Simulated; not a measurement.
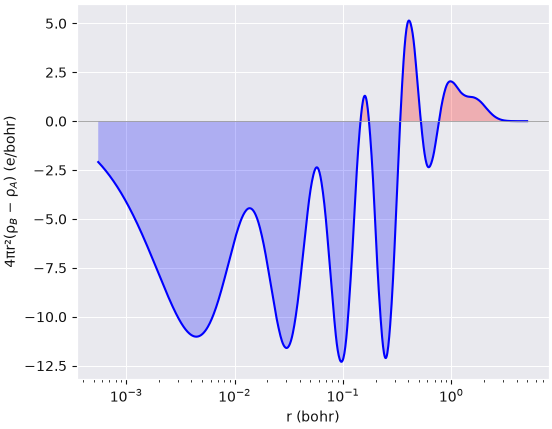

Two nuclei with the same 82 electrons, [Xe] 4f14 5d10 6s2 6p2 (open shells shared over both j by 2j + 1), were computed: Pa⁹⁺; Pu¹²⁺. Computed with the in-house radial solver: Dirac Kohn-Sham, PBE, spin-unpolarised, spherical densities, finite nucleus.

The plot shows the radial density of run B less that of run A; on the logarithmic r axis, areas aren't charges.

Q: Assign A and B and describe the change of the density.

Answer: A is Pu¹²⁺; B is Pa⁹⁺. B holds 2.6 electrons more than A where the difference is positive (most at r = 0.40 bohr) and 2.6 electrons fewer where it is negative (most at r = 0.097 bohr), with no net change. The larger nuclear charge draws every shell in.

Cost: of two timed runs behind this, the shorter took 0.22 s of wall time and the longer 0.23 s, on one thread (processor not recorded).
